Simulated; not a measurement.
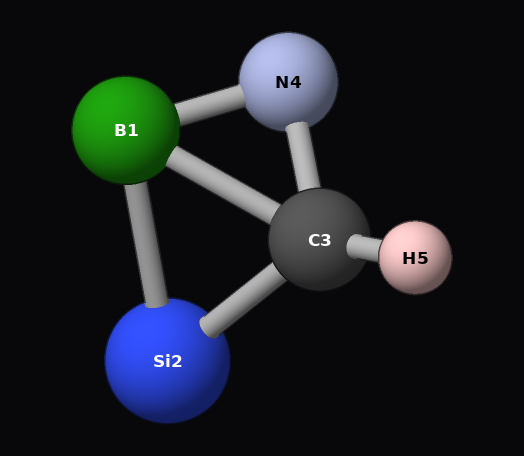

The questions are on Mulliken charges. The species is neutral and a spin doublet. The geometry was computed by an optimisation with PBE0-D4/def2-TZVP. No frequency run is at hand to confirm it as a minimum. Level of theory: UKS PBE0-D4/def2-TZVP.

List the Mulliken charges.

| atom | value (e) |
| --- | --- |
| B1 | −0.08 |
| Si2 | 0.12 |
| C3 | −0.11 |
| N4 | −0.07 |
| H5 | 0.14 |

Mulliken values depend strongly on the basis set and can even reverse the polarity of a bond.

The PBE0-D4/def2-TZVP run behind this (5 atoms in its input) took 36 s of wall time on 2 threads of Arm Neoverse V1. The host was shared, and the program was a development build.
